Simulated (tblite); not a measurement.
Molecular dynamics, with input and output: C₆H₁₀ (part 1 of 2)

System: C₆H₁₀.
Method: GFN2-xTB Langevin dynamics, gas phase (tblite 0.8.0).

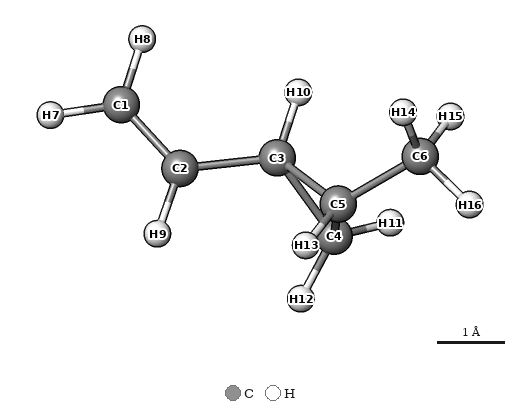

Fig. 1: The input geometry (ball-and-stick view, seen at a tilt; atoms are numbered from 1 in the order of the input).

Summary:

| quantity | value |
| --- | --- |
| outcome | finished |
| mean temperature over the second half | 191 K |
| trajectory | 41 frames kept, 1000 fs |
| hardware | 1 CPU thread, shared host |
| wall time | 14 s |
| peak memory | 0.18 GiB |

Input file:
```
{"job": {"kind": "md", "xc": "GFN2-xTB", "basis": "xTB", "temperature": 200, "steps": 2000, "every": 50}, "charge": 0, "multiplicity": 1}
C      2.726894     0.403921     0.048720
C      1.539321     0.338336    -0.530465
C      0.363670    -0.307755     0.065037
C     -0.639719    -1.002030    -0.824695
C     -1.010035     0.280547    -0.154918
C     -2.007791     0.288993     0.974022
H      3.565368     0.887761    -0.421139
H      2.905366    -0.025173     1.021104
H      1.384720     0.779700    -1.507280
H      0.546373    -0.759204     1.032855
H     -1.082457    -1.916804    -0.460607
H     -0.457829    -0.999780    -1.888915
H     -1.055775     1.162581    -0.783310
H     -1.838364     1.143174     1.627768
H     -1.924897    -0.619488     1.566142
H     -3.022445     0.354165     0.583320
```

The first line tells a small driver script what to run in tblite; the rest is the geometry in Å.

Launched with:
```bash
OMP_NUM_THREADS=1 python <driver script> task.json out
```

What the program printed:
```
t/fs     T/K      E/eV
    0.0   162.6   -486.86514
   25.0    66.3   -486.61195
   50.0   165.8   -486.67459
   75.0   148.7   -486.53459
  100.0   208.3   -486.63289
  125.0   174.0   -486.57862
  150.0   158.3   -486.48517
  175.0   203.3   -486.58580
  200.0   187.1   -486.57136
  225.0   196.7   -486.55140
  250.0   181.2   -486.55746
  275.0   193.1   -486.49728
  300.0   238.8   -486.65969
  325.0   160.1   -486.48645
  350.0   223.7   -486.59324
  375.0   187.6   -486.51733
  400.0   184.0   -486.53800
  425.0   193.3   -486.53356
  450.0   213.2   -486.54787
  475.0   151.3   -486.40905
  500.0   252.5   -486.54632
  525.0   216.2   -486.52037
  550.0   180.5   -486.42378
  575.0   200.6   -486.65139
  600.0   171.4   -486.50029
  625.0   222.0   -486.48530
  650.0   222.3   -486.56680
  675.0   205.0   -486.55309
  700.0   241.0   -486.55936
  725.0   217.2   -486.49874
  750.0   211.9   -486.61276
  775.0   209.8   -486.57451
  800.0   146.0   -486.42487
  825.0   164.9   -486.62915
  850.0   111.5   -486.60079
  875.0   127.9   -486.56729
  900.0   153.2   -486.53522
  925.0   194.9   -486.63963
  950.0   158.7   -486.54531
  975.0   201.7   -486.58863
 1000.0   211.3   -486.59023
```

Trajectory as extended XYZ (Å, eV, eV/Å), 29 of the 41 frames kept, from step=0 to step=40:
```
16
Properties=species:S:1:pos:R:3:forces:R:3 step=0 time_fs=0.0 energy=-486.86514 temperature=162.6
C     2.7269    0.4039    0.0487    0.0027   0.0050   0.0069
C     1.5393    0.3383   -0.5305   -0.0026  -0.0045  -0.0047
C     0.3637   -0.3078    0.0650   -0.0008  -0.0007   0.0004
C    -0.6397   -1.0020   -0.8247    0.0014  -0.0004   0.0001
C    -1.0100    0.2805   -0.1549   -0.0014  -0.0010  -0.0002
C    -2.0078    0.2890    0.9740    0.0015   0.0000  -0.0015
H     3.5654    0.8878   -0.4211    0.0016   0.0041   0.0010
H     2.9054   -0.0252    1.0211    0.0051  -0.0041  -0.0044
H     1.3847    0.7797   -1.5073   -0.0003  -0.0054   0.0037
H     0.5464   -0.7592    1.0329    0.0004   0.0032   0.0033
H    -1.0825   -1.9168   -0.4606   -0.0003   0.0008  -0.0020
H    -0.4578   -0.9998   -1.8889   -0.0044   0.0057   0.0000
H    -1.0558    1.1626   -0.7833   -0.0003  -0.0027  -0.0037
H    -1.8384    1.1432    1.6278    0.0014   0.0037  -0.0006
H    -1.9249   -0.6195    1.5661   -0.0019  -0.0018  -0.0005
H    -3.0224    0.3542    0.5833   -0.0021  -0.0018   0.0022
16
Properties=species:S:1:pos:R:3:forces:R:3 step=1 time_fs=25.0 energy=-486.61195 temperature=66.3
C     2.7431    0.3585    0.0420   -1.5434   0.3262   0.0580
C     1.5345    0.3200   -0.5444    0.3009   0.2900  -0.6963
C     0.3476   -0.3479    0.0529    0.6497   0.6088  -0.0809
C    -0.6500   -1.0178   -0.8391   -0.2171  -1.1613  -0.3062
C    -1.0318    0.2605   -0.1453    0.1718  -0.1931  -0.2306
C    -2.0338    0.2753    0.9746   -1.1701  -0.4748  -0.4996
H     3.5671    0.8862   -0.4020    0.0814  -0.1643   0.0601
H     2.8166    0.0270    1.0826    0.2798  -0.0282  -0.6275
H     1.3532    0.7680   -1.5826    0.4004  -0.6982   1.4868
H     0.5659   -0.8345    1.0031   -0.1480   0.1507  -0.1380
H    -0.9927   -2.0231   -0.4789   -0.0291   1.2055  -0.3156
H    -0.4751   -1.0314   -1.9281   -0.1232   0.1773   0.7029
H    -1.0572    1.1481   -0.7704    0.0088  -0.0916  -0.0326
H    -1.9321    1.1227    1.6409    0.2886  -0.0041   0.0985
H    -1.9281   -0.6693    1.4960   -0.0607   0.0683   0.4307
H    -3.1032    0.3071    0.6046    1.1102  -0.0112   0.0903
16
Properties=species:S:1:pos:R:3:forces:R:3 step=3 time_fs=75.0 energy=-486.53459 temperature=148.7
C     2.5494    0.5143    0.0817    0.9665  -0.4935   0.2552
C     1.3723    0.3394   -0.4897   -0.3113  -1.6224   1.9879
C     0.2191   -0.4122    0.1043    1.5773   1.4104   0.8619
C    -0.7511   -1.1325   -0.7337   -0.5681   0.7426  -0.6065
C    -1.1474    0.1793   -0.1006   -0.4549  -0.2264   0.2828
C    -2.0915    0.2154    1.0769    0.7059   1.2556   0.1668
H     3.3318    0.9976   -0.5184   -0.2911  -0.1276   0.6836
H     2.8540    0.0600    1.0569   -0.4553   0.7039  -1.0006
H     1.2189    0.6712   -1.4493   -0.4160   0.8731  -1.9231
H     0.4315   -0.7653    1.1228   -0.1097  -0.0546  -0.4854
H    -1.2093   -1.9824   -0.3021   -0.2157  -0.8190  -0.0238
H    -0.6124   -1.1109   -1.8117   -0.0308  -0.2815   0.2762
H    -1.2872    1.0304   -0.7352    0.2965   0.2931  -0.3713
H    -1.9109    1.1001    1.7323    0.3781  -0.6920  -0.2933
H    -1.9856   -0.6877    1.6121    0.0218  -0.7945   0.8539
H    -3.1041    0.3490    0.8029   -1.0929  -0.1672  -0.6645
16
Properties=species:S:1:pos:R:3:forces:R:3 step=4 time_fs=100.0 energy=-486.63289 temperature=208.3
C     2.4697    0.6228    0.0717   -0.6873   0.0470   0.3486
C     1.3339    0.3316   -0.5374   -0.9031  -0.5516  -0.2183
C     0.1944   -0.3619    0.1636    0.5435   0.0734  -1.5840
C    -0.8257   -1.1468   -0.6703    0.1740  -0.1432   0.1654
C    -1.2042    0.1342   -0.0149   -1.0299   1.6913  -0.2614
C    -2.1727    0.1549    1.1861    0.0767   0.2508  -0.9697
H     3.2221    1.2210   -0.3776    0.5035   0.0320  -0.2650
H     2.5728    0.3795    1.1173    0.2061   0.0500   0.0016
H     1.1776    0.5361   -1.6086    0.0512   0.0655   0.6460
H     0.4926   -0.7816    1.0923   -0.0295  -0.1706   0.7130
H    -1.2793   -2.0452   -0.2200    0.5399   0.3944  -0.5272
H    -0.6586   -1.1506   -1.7608   -0.2882  -0.1768   0.7979
H    -1.3704    1.0165   -0.7240    0.3746  -1.0758   1.0839
H    -1.9802    0.9753    1.8844    0.2303  -0.1680  -0.2435
H    -2.0970   -0.7879    1.7128   -0.1260  -0.0509   0.1037
H    -3.1968    0.3076    0.8049    0.3641  -0.2678   0.2091
16
Properties=species:S:1:pos:R:3:forces:R:3 step=6 time_fs=150.0 energy=-486.48517 temperature=158.3
C     2.3665    0.7638   -0.0616    0.4337  -0.6828   0.6540
C     1.2200    0.2356   -0.5089    0.7370   0.5692   0.4916
C     0.1460   -0.4063    0.2736    0.7860   0.8346   0.3582
C    -0.8804   -1.2516   -0.4103    0.6805  -0.2385  -0.9482
C    -1.2931    0.0714    0.0634    0.0630  -1.4614   3.4098
C    -2.1822    0.0298    1.3287   -0.2632   0.5152  -0.8162
H     3.0995    1.1607   -0.7715   -0.4748  -0.0317   0.3896
H     2.7632    0.6889    0.9900   -0.7913   0.0791  -1.1963
H     1.0523    0.3805   -1.5547   -0.3578  -0.1147  -0.5172
H     0.5183   -0.5879    1.2903   -0.6099  -0.2614  -0.3270
H    -1.2258   -2.1230    0.0962   -0.2059  -0.3828   0.0110
H    -0.7439   -1.3057   -1.4827   -0.0321  -0.5155   0.0121
H    -1.4213    0.8424   -0.5965   -0.5482   1.6387  -1.3467
H    -2.1970    0.9842    1.8447   -0.1808   0.3220  -0.2366
H    -1.8304   -0.6570    2.0802    0.2447  -0.5231  -0.1424
H    -3.2127   -0.2584    1.0403    0.5191   0.2531   0.2042
16
Properties=species:S:1:pos:R:3:forces:R:3 step=7 time_fs=175.0 energy=-486.58580 temperature=203.3
C     2.3481    0.7421   -0.1318   -0.0815   0.2832   1.3558
C     1.1444    0.3141   -0.4954    0.8935  -0.3844   1.3122
C     0.1510   -0.4220    0.3287    1.7814   1.2011  -0.3413
C    -0.7718   -1.3516   -0.3566   -0.4725  -0.4770  -0.7088
C    -1.2556   -0.0294    0.1425   -1.4996   0.1359   0.6939
C    -2.2076   -0.0023    1.3445    0.5800  -0.6192  -0.9459
H     3.0102    1.3161   -0.7608   -0.1751  -0.2153  -0.1889
H     2.6945    0.6980    0.9228   -0.3224  -0.2059  -0.8456
H     0.8699    0.4310   -1.4915   -0.5227   0.2082  -1.5554
H     0.4535   -0.5865    1.3356    0.3079  -0.4375   0.5322
H    -1.0271   -2.2516    0.2011   -0.1488   0.2459  -0.4226
H    -0.7127   -1.4324   -1.4532    0.1484  -0.3073   0.7287
H    -1.4478    0.7697   -0.5724   -0.1244  -0.3079   0.0304
H    -2.3128    0.9797    1.6892   -0.1437   1.5503   0.4743
H    -1.8802   -0.5918    2.1849    0.2951  -0.4065   0.0156
H    -3.1748   -0.3468    1.0336   -0.5156  -0.2637  -0.1344
16
Properties=species:S:1:pos:R:3:forces:R:3 step=9 time_fs=225.0 energy=-486.55140 temperature=196.7
C     2.3189    0.7297   -0.1438    0.2279  -1.0550   0.5342
C     1.0959    0.3513   -0.4891   -0.9132  -0.0081  -1.0984
C     0.1276   -0.3857    0.3513    0.3717   0.2844   0.7354
C    -0.7868   -1.4792   -0.1609    0.8085  -0.5815  -0.2395
C    -1.3523   -0.1699    0.1686   -0.8606   0.3644   0.5175
C    -2.2399   -0.0760    1.3826    0.0756  -0.3778   0.6590
H     2.9914    1.1024   -0.8975   -0.0014   0.3981   0.2880
H     2.7575    0.4320    0.8396   -0.4492   0.4307  -1.0020
H     0.6670    0.6386   -1.5006    0.7084  -0.3915   1.1380
H     0.5006   -0.5658    1.3686   -0.2558   0.3160  -0.2609
H    -1.0169   -2.3350    0.4624    0.2067   0.1557   0.0428
H    -0.5968   -1.7313   -1.1765   -0.2535  -0.2560  -0.6835
H    -1.7309    0.4257   -0.6381    0.2479   0.3698  -0.4106
H    -2.4943    0.9720    1.6204    0.2031  -0.6480   0.0493
H    -1.7019   -0.5821    2.1968   -0.1318   0.6105   0.1443
H    -3.1570   -0.6733    1.3015    0.0157   0.3882  -0.4135
16
Properties=species:S:1:pos:R:3:forces:R:3 step=10 time_fs=250.0 energy=-486.55746 temperature=181.2
C     2.2725    0.6922   -0.1455    0.0981   0.1897   0.8764
C     1.0458    0.3266   -0.4942   -0.0028   0.2395  -1.1639
C     0.0581   -0.3111    0.3504   -0.9624  -0.4967   0.1908
C    -0.8273   -1.4454   -0.1181    0.6727  -0.5451  -0.7824
C    -1.4741   -0.1645    0.2132    0.3768   0.0877   0.7776
C    -2.3020   -0.1387    1.4879    0.2636  -1.6672  -0.3422
H     2.9299    1.3153   -0.7586   -0.3240  -0.6779   0.1717
H     2.6201    0.4670    0.8817   -0.1655   0.3627  -0.7554
H     0.7077    0.4372   -1.5252    0.1209   0.3469   0.0992
H     0.4142   -0.4789    1.3307    0.2416   0.1510   1.1346
H    -0.9418   -2.2864    0.5461   -0.1027  -0.0126   0.1191
H    -0.6577   -1.7648   -1.1381   -0.3459   0.1072  -0.1124
H    -1.8606    0.4689   -0.5531   -0.0068   0.2095  -0.5393
H    -2.5912    0.8383    1.7736    0.0032   0.8021   0.4068
H    -1.7238   -0.6811    2.2365    0.0468   0.5501   0.3673
H    -3.2090   -0.7607    1.4145    0.0864   0.3530  -0.4479
16
Properties=species:S:1:pos:R:3:forces:R:3 step=11 time_fs=275.0 energy=-486.49728 temperature=193.1
C     2.1550    0.6692   -0.0960   -0.3403   0.0734  -0.2690
C     0.9621    0.2592   -0.4758    0.7949   1.0535  -0.5556
C     0.0589   -0.3311    0.4343   -1.0454  -1.5024   1.6561
C    -0.8118   -1.4422   -0.1694   -0.2267   0.7083   0.1666
C    -1.4174   -0.1578    0.3580   -0.8031   0.5576  -1.4291
C    -2.3365   -0.1622    1.5436   -0.9520   0.2040  -0.8892
H     2.9081    1.0449   -0.7223    0.5355   0.4260  -0.7564
H     2.3729    0.6667    0.9300    0.4759  -0.2347   1.0704
H     0.5700    0.3554   -1.4618    0.1927   0.0013  -0.7251
H     0.4365   -0.4995    1.4603   -0.0796  -0.0625  -0.6194
H    -0.9024   -2.3394    0.4211   -0.2168  -0.0245  -0.0780
H    -0.8050   -1.5976   -1.2565    0.1726   0.0683   0.6743
H    -1.7942    0.5982   -0.3805    0.4997  -0.8476   0.3018
H    -2.4443    0.8621    1.9265    0.1907  -0.5238   0.2656
H    -1.9868   -0.8881    2.2453    0.0065  -0.0628   0.7261
H    -3.3530   -0.4692    1.1734    0.7953   0.1660   0.4609
16
Properties=species:S:1:pos:R:3:forces:R:3 step=13 time_fs=325.0 energy=-486.48645 temperature=160.1
C     2.0737    0.7685    0.0582   -0.2438  -0.1688   0.2819
C     0.8470    0.3252   -0.2653    1.2870  -0.2340  -0.8872
C    -0.0457   -0.5518    0.5353   -0.4929   0.1929  -1.3886
C    -1.0491   -1.4151   -0.2453    0.0739   0.8478  -0.0396
C    -1.5217   -0.1590    0.4262    0.4646  -1.0059   0.9272
C    -2.4619   -0.2880    1.6100    2.6429  -0.8133   0.6106
H     2.6497    1.4247   -0.6128   -0.4445  -0.5569   0.3979
H     2.5823    0.5340    1.0142   -0.6294   0.2711  -0.6585
H     0.5573    0.4940   -1.3380   -0.1734   0.0589   1.2583
H     0.3931   -0.9993    1.4166   -0.2439   0.2755   0.1216
H    -1.3649   -2.3468    0.1800    0.0769  -0.2172   0.2296
H    -1.0710   -1.4346   -1.3270    0.3634   0.0475   0.0464
H    -1.7312    0.6808   -0.1939   -0.0221   0.4751  -0.3621
H    -2.2495    0.4577    2.3551   -0.0294   0.6115   0.1985
H    -2.2219   -1.2464    2.1225   -0.7162   0.4132  -0.4696
H    -3.4235   -0.1794    1.2458   -1.9131  -0.1975  -0.2664
16
Properties=species:S:1:pos:R:3:forces:R:3 step=14 time_fs=350.0 energy=-486.59324 temperature=223.7
C     1.9343    0.7548    0.2266    0.4352  -0.6003   0.7467
C     0.7510    0.3578   -0.2006    0.3476   0.4660   0.2376
C    -0.1542   -0.5281    0.5349   -0.4066   0.0479  -1.4983
C    -1.0995   -1.3471   -0.3312   -0.2755   0.0068   0.2604
C    -1.6193   -0.2116    0.5013   -0.2663  -0.0004   0.3346
C    -2.4931   -0.3515    1.7433    1.3545  -0.5713  -0.3922
H     2.5879    1.4097   -0.2946    0.1031   0.3604  -0.4509
H     2.3733    0.3588    1.1373   -0.2159   0.0593  -0.0350
H     0.4008    0.7845   -1.1311   -0.3028  -0.1777   0.0062
H     0.1797   -1.0665    1.3890    0.5132   0.0610   0.5341
H    -1.2753   -2.3588   -0.0205   -0.1436  -0.2327   0.1428
H    -1.0984   -1.2458   -1.4143    0.1041   0.1518   0.3212
H    -1.9525    0.6320   -0.0794    0.2358   0.3680  -0.1476
H    -2.3581    0.4522    2.4422   -0.0511   0.8400  -0.0980
H    -2.1694   -1.2065    2.3416   -0.5764  -0.3876  -0.4405
H    -3.4795   -0.3654    1.3407   -0.8554  -0.3913   0.4789
16
Properties=species:S:1:pos:R:3:forces:R:3 step=16 time_fs=400.0 energy=-486.53800 temperature=184.0
C     1.8593    0.5745    0.4932    0.5921   0.6775   0.1572
C     0.6823    0.4041   -0.1023    0.4645   0.8996   0.0675
C    -0.3064   -0.4838    0.5157    0.1260  -0.4257   0.7034
C    -1.3218   -1.2898   -0.2618    0.5305  -0.2571  -1.0139
C    -1.7887   -0.2053    0.6079   -0.4135   1.3538   0.4098
C    -2.5108   -0.6195    1.8714   -0.0471   0.1099   0.3933
H     2.6459    1.2871    0.2331   -0.5711  -0.2061  -0.5795
H     2.1630    0.0962    1.4084   -0.3890  -0.4707   0.0838
H     0.4577    1.0326   -0.9938   -0.1034  -0.8417   0.6895
H     0.0781   -0.9518    1.4584   -0.1145   0.2125  -1.0461
H    -1.4413   -2.2958    0.0866   -0.2590  -0.3135  -0.0058
H    -1.3736   -1.1989   -1.3537    0.1337   0.0681   0.5382
H    -2.1151    0.7629    0.1846    0.0066  -0.7497   0.0482
H    -2.6854    0.2132    2.5809   -0.1945  -0.2785  -0.6781
H    -1.8727   -1.3062    2.4303   -0.1760  -0.2277  -0.1214
H    -3.4516   -1.1379    1.6018    0.4147   0.4491   0.3539
16
Properties=species:S:1:pos:R:3:forces:R:3 step=17 time_fs=425.0 energy=-486.53356 temperature=193.3
C     1.8542    0.5343    0.4645   -0.6555  -0.4510   0.1139
C     0.6030    0.4007   -0.0289    2.3088   0.0414   0.1077
C    -0.3588   -0.5250    0.5914    0.3553   1.1285  -0.3058
C    -1.2940   -1.2399   -0.3113   -0.7234  -0.4725   0.0664
C    -1.8321   -0.2442    0.6737    0.1045  -1.5060   0.8177
C    -2.6122   -0.6856    1.9004    1.0218   0.4325   0.4524
H     2.6778    1.0624    0.0135   -0.3858   0.2655  -0.3472
H     2.1940    0.0548    1.3840   -0.5097   0.0886  -0.1456
H     0.4613    0.8285   -1.0311   -0.5506  -0.1514   0.6624
H     0.0300   -1.0236    1.4560    0.2484  -0.3640   0.1381
H    -1.4363   -2.3072   -0.1857   -0.1264   0.1975   0.0236
H    -1.3836   -0.8809   -1.3178    0.3112  -0.2328  -0.3942
H    -2.2031    0.6383    0.2675   -0.4454   1.3862  -0.6704
H    -2.8169    0.2209    2.5067    0.0239  -0.7262  -0.1549
H    -2.0318   -1.4191    2.4976   -0.3545   0.5168  -0.2839
H    -3.5269   -1.1524    1.6045   -0.6226  -0.1533  -0.0801
16
Properties=species:S:1:pos:R:3:forces:R:3 step=19 time_fs=475.0 energy=-486.40905 temperature=151.3
C     1.8518    0.4036    0.3642    2.8994   1.6206   0.5998
C     0.5884    0.3774    0.1239   -1.9457   0.4915  -1.0617
C    -0.3410   -0.6027    0.6445    0.1435  -1.3384  -0.2235
C    -1.3721   -1.2611   -0.3044    1.2801  -0.0975  -1.4697
C    -1.7719   -0.2668    0.6851   -2.6392   0.8667   0.5095
C    -2.7052   -0.7847    1.7548   -0.2073  -1.1611  -0.0202
H     2.5291    1.2349    0.0350   -0.7756  -1.0324   0.0966
H     2.2643   -0.2179    1.1206    0.4529  -0.5880   0.1797
H     0.1543    1.1091   -0.5485   -0.0741  -0.0389  -0.1012
H     0.1021   -1.3418    1.3242   -0.3127   0.5754   0.1361
H    -1.5604   -2.3165   -0.1097   -0.0575   0.4026  -0.2068
H    -1.2992   -0.9793   -1.3737   -0.1560  -0.3469   0.7858
H    -2.1340    0.7201    0.3222    0.6626  -0.5762   0.1509
H    -2.8551   -0.0704    2.5371    0.0663   0.1897   0.5370
H    -2.3201   -1.7393    2.1129    0.4520   0.2378   0.5859
H    -3.6969   -1.1317    1.4174    0.2114   0.7951  -0.4983
16
Properties=species:S:1:pos:R:3:forces:R:3 step=20 time_fs=500.0 energy=-486.54632 temperature=252.5
C     1.8849    0.3785    0.4387   -0.6920  -0.2730   0.0939
C     0.5952    0.3892    0.1358   -0.4822   0.3715  -0.3140
C    -0.3803   -0.6094    0.6196   -0.0665   0.1628  -1.1234
C    -1.3337   -1.2316   -0.4049    0.7275  -0.3117  -1.1103
C    -1.8468   -0.3301    0.6273   -1.6594   0.0243   2.0146
C    -2.7313   -0.8371    1.8139    0.2747  -1.1043  -0.6748
H     2.5437    1.1221    0.0651    0.4102   0.2479  -0.1137
H     2.2717   -0.3900    1.0831    0.2098   0.0260   0.0439
H     0.1814    1.1687   -0.5322    0.2812  -0.4842   0.4337
H     0.0273   -1.2935    1.3065    0.2704  -0.6018   0.9579
H    -1.5123   -2.3100   -0.4730    0.0423   0.5302   0.4885
H    -1.1971   -0.8026   -1.3982   -0.2908  -0.1341   0.0996
H    -2.1588    0.6396    0.3146   -0.0671   0.6484  -0.2728
H    -2.5273   -0.3498    2.7794   -0.0116  -0.0002  -0.6481
H    -2.4803   -1.9046    1.9033    0.1204   0.2089   0.3560
H    -3.8356   -0.8813    1.6456    0.9331   0.6892  -0.2310
```

Hardware used: one thread of Intel Xeon Platinum 8259CL. The machine was shared with other jobs.
